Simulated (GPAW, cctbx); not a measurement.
## Bonding in HWI as X-rays see it

Aim: compute the bonding part of the density of HWI, find which reflections carry it, and see how it biases an ordinary refinement.

The start was made by putting kin elements into a known structure type; the compound need not exist, or be stable, in this form. All numbers below are calculated.

## Step 1: Find the equilibrium geometry

The density hangs on the geometry, so cell and atoms are relaxed first, with the symmetry held. The cutoff is set higher than for the density because stress converges slowly with plane waves.

Settings: GPAW 26.7.0, PBE, 670 eV, 4×4×2 k-points (along the axes of the calculation cell), Fermi–Dirac width 0.05 eV, BFGS to 0.03 eV/Å.

```text
cell
1.0
     3.834000000    0.000000000    0.000000000
    -1.917000000    3.320341398    0.000000000
     0.000000000    0.000000000   11.168000000
W I H
2 2 2
Direct
0.666666667 0.333333333 0.352500000
0.333333333 0.666666667 0.647500000
0.666666667 0.333333333 0.833400000
0.333333333 0.666666667 0.166600000
0.666666667 0.333333333 0.559100000
0.333333333 0.666666667 0.440900000
```

```console
$ OMP_NUM_THREADS=1 mpirun -n 4 gpaw python run.py > gpaw.log
```

```text
BFGS:    0      -24.534850        2.926690
BFGS:    1      -24.962117        2.827722
BFGS:    2      -26.387649        2.369803
BFGS:    3      -27.581532        1.915373
...
BFGS:   24      -29.306246        0.133165
BFGS:   25      -29.307622        0.054651
BFGS:   26      -29.307984        0.001936
cell  3.5057 3.5057 9.8990  90.00 90.00 120.00
volume 105.359 A^3, largest force 0.002 eV/A, largest stress 0.01 GPa
```

The cell moved far, while the k-mesh and basis were chosen for the start, so the final shape may be somewhat biased.

After 26 steps the volume has changed by -25.9 % and the energy by -4.773 eV; the largest stress left is 0.01 GPa. It took 2.7 min on 4 cores of Arm Neoverse V2 (shared host), peak memory 1.2 GiB.

Relaxed structure: P-3m1 (no. 164), a = 3.5057 Å, b = 3.5057 Å, c = 9.8990 Å, α = 90.00°, β = 90.00°, γ = 120.00°.

```
atom  mult.    x    y       z
  W1      2  2/3  1/3  0.3997
  I1      2  2/3  1/3  0.8206
  H1      2  2/3  1/3  0.5748
```

## Step 2: Density and charge transfer

X-rays see the whole electron density, so the PAW density is rebuilt with its core regions. Subtracting spherical free atoms from the same code cancels the cores and leaves the deformation density Δρ, the part due to bonding.

Settings: PBE, 550 eV, 6×6×2 k-points (along the axes of the calculation cell), Fermi–Dirac width 0.05 eV; primitive cell of 6 atoms.

```console
$ OMP_NUM_THREADS=1 mpirun -n 4 gpaw python run.py > gpaw.log
```

```text
|iter:   1|       0s |  -31.463820 | +0.01 |       |
|iter:   2|       1s |  -30.428887 | -1.74 | -1.16 |
|iter:   3|       1s |  -29.539862 | -1.30 | -1.27 |
...
|iter:   7|       3s |  -29.265256c| -5.14 | -2.94 |
|iter:   8|       4s |  -29.265259c| -6.17 | -3.58 |
|iter:   9|       5s |  -29.265261c| -7.43c| -4.15c|
```

```text
grid (40, 40, 108)  electrons 256.000  moved by bonding 0.903 e
deformation density beyond 0.5 A of the nuclei: max 0.163, min -0.134 e/A^3
atom        x       y       z   Voronoi charge  moment
W 1    0.6667  0.3333  0.3997      0.246       0.00
W 2    0.3333  0.6667  0.6003      0.246       0.00
I 3    0.6667  0.3333  0.8206      0.004       0.00
I 4    0.3333  0.6667  0.1794      0.004       0.00
H 5    0.6667  0.3333  0.5748     -0.250       0.00
H 6    0.3333  0.6667  0.4252     -0.250       0.00
mean inner potential of superposed free atoms 21.666 V
total magnetic moment 0.000 muB
```

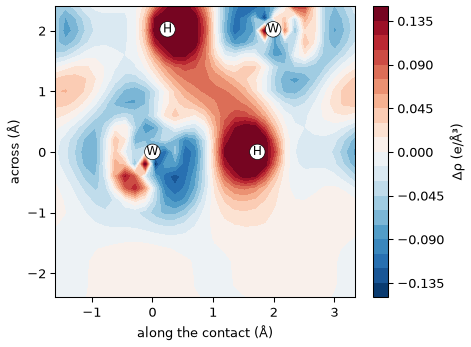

Deformation density in a plane through the shortest contact of the W atom at the origin; red gains electrons, blue loses them.

H gains most (-0.25 e) and W loses most (+0.25 e), which isn't the order of electronegativity: valence and coordination count too, and Voronoi cells cut space at the midplane whatever the atoms' sizes. Such charges fall far short of formal ones, since overlapping free atoms already put density on their neighbours. Along the shortest contact from the W atom at the map's origin, W–H at 1.73 Å, Δρ is -0.04 e/Å³ at the midpoint; the highest value on the line, +0.16, lies at the edge of the range, 0.5 Å from H, and is an atomic rather than a bond feature: density leaves the middle of this contact. At the midpoints of other shortest contacts it is -0.03 (I–H, 2.43 Å), +0.08 (H–H, 2.51 Å), +0.08 (W–W, 2.84 Å) and +0.03 (W–I, 2.98 Å) e/Å³. Point values carry grid noise of about 0.01 e/Å³. The run needed 9 iterations, 9.3 s.

## Step 3: Structure factors

The Fourier components of Δρ, added to those of the free atoms, give the static X-ray structure factors; the Mott–Bethe relation turns them into the Fourier components V of the potential that fast electrons feel.

```text
static structure factors of the conventional cell: F in electrons, V (Mott-Bethe) in volts
   h  k  l      d  |F| table  |F| free   |F| DFT   change   |V| free  |V| DFT  change %
   0  0  1  9.8990    74.702    74.655    74.846    0.191     4.984    4.169    -16.4
   0  0  2  4.9495    18.353    18.481    18.202   -0.279     2.187    2.484     13.6
   0  0  3  3.2997    47.285    47.315    47.750    0.435     4.468    4.262     -4.6
   1  0  0  3.0360   110.416   110.285   110.362    0.077     7.103    7.073     -0.4
   1  0  1  2.9026    29.956    29.814    29.711   -0.103     0.018    0.020        -
   1  0 -1  2.9026    37.473    37.304    37.529    0.225     3.209    3.126     -2.6
   1  0  2  2.5879   153.101   153.111   152.933   -0.178     8.299    8.351      0.6
   1  0 -2  2.5879   167.950   168.186   167.810   -0.376     9.889    9.999      1.1
   0  0  4  2.4747   118.955   118.776   118.440   -0.336     6.342    6.432      1.4
   1  0  3  2.2342   136.514   136.629   136.433   -0.197     7.261    7.304      0.6
   1  0 -3  2.2342    95.217    95.259    94.745   -0.514     3.922    4.034      2.8
   0  0  5  1.9798   180.656   180.283   180.212   -0.071     9.137    9.149      0.1
   1  0  4  1.9182    63.099    62.926    63.142    0.216     4.060    4.026     -0.9
   1  0 -4  1.9182    47.684    47.594    47.268   -0.327     1.071    1.124      4.9
```

The largest X-ray change is -0.51 e on 1 0 -3, 0.5 % of |F|. For electrons V goes as (Z − F)/g², so a change of F counts against Z − F, which is small at low angle and wherever the atoms' terms cancel: |V| of 001 moves by -16.4 % (4.98 to 4.17 V) against +0.3 % in |F|. The last three rows still change by up to 0.33 e; the table stops while the angles are still low. The tabulated Hartree–Fock atoms differ from the free DFT atoms by up to 0.37 e, so the choice of reference atom matters too.

## Step 4: Which functional?

The same geometry is run with other functionals, to see whether the bonding signal is larger than the spread between approximations. Free atoms are LDA for LDA and PBE otherwise; meta-GGAs and hybrids keep PBE cores. Any other changed setting is in the row's label.

```
 run  ΔF 1 0 -3 (e)  ΔF 003 (e)  ΔF 1 0 -2 (e)  q(H) (e)  moved (e)   time
 PBE         -0.514      +0.435         -0.376    -0.250      0.903  9.3 s
 LDA         -0.504      +0.414         -0.389    -0.245      0.870  8.9 s
SCAN         -0.524      +0.475         -0.363    -0.252      0.968   20 s
```

At the base's settings ΔF(1 0 -3) spans -0.524 to -0.504 e, a spread of 4 % of the PBE value; over the three listed reflections the spread is at most 14 %, so sign and size hold across the functionals. Times are from shared hosts.

## Step 5: What a spherical-atom refinement makes of it

Routine crystallography fits spherical atoms. To see the bias, intensities are simulated from tabulated atoms plus the DFT change ΔF, so that bonding alone can misfit (4872 reflections of the full sphere, merged to the counts below, to 0.45 Å, 1.5 % proportional noise plus counting noise, assumed isotropic U as listed, Δρ smeared by the mean U) and refined with cctbx over different ranges.

| range | data | R1 | GooF | U W1 (true 0.0055) | U I1 (true 0.0063) | U H1 (true 0.0238) | largest shift (Å) | Δρ max, min (e/Å³) |
| --- | --- | --- | --- | --- | --- | --- | --- | --- |
| all data | 530 | 0.0039 | 0.97 | 0.0055 | 0.0063 | 0.0037 | 0.0518 | 0.77, -0.43 |
| low resolution, d > 0.84 | 99 | 0.0033 | 1.00 | 0.0055 | 0.0063 | 0.0018 | 0.0598 | 0.30, -0.21 |
| high order, d < 0.75 | 396 | 0.0043 | 0.96 | 0.0055 | 0.0063 | 0.0038 | 0.0360 | 0.47, -0.49 |
| occupancies free, d > 0.7 | 158 | 0.0032 | 0.99 | 0.0055 | 0.0063 | 0.0046 | 0.0436 | 0.40, -0.32 |

With all data GooF is 0.97, so at this noise the bonding hardly shows; the top residual peak lies 2.13 Å from I and 2.13 Å from I. No U is off by more than 3 s.u. at low resolution. With W1 held at 1 and the scale free, the other occupancies refine to I1 1.001(0.001) and H1 1.052(0.105), within three s.u. of full.

## Step 6: Answer

Bonding moves 0.90 e in the primitive cell of HWI and changes the structure factors of the conventional cell in the table above by at most 0.51 e (1 0 -3, 0.5 %), and among reflections above 2 % of the strongest by up to 1.5 % (002). The shortest bond, W–H, has Δρ = -0.04 e/Å³ at its midpoint, a depletion. At the base's settings ΔF(1 0 -3) spans -0.524 to -0.504 e, a spread of 4 % of the PBE value; over the three listed reflections the spread is at most 14 %, so sign and size hold across the functionals. With all data GooF is 0.97, so at this noise the bonding hardly shows. Limits: static density, frozen cores, no spin–orbit coupling.

[Outputs are excerpts: Python notices, other lines and further rows are left out; steps that failed or that the build refused (PBEsol, TPSS) are not shown.]

[Logs are printed without paths, hosts, clocks, repeated set-up lines and the standing remarks that a program may print on its own settings, such as how far it seeks lower states.]
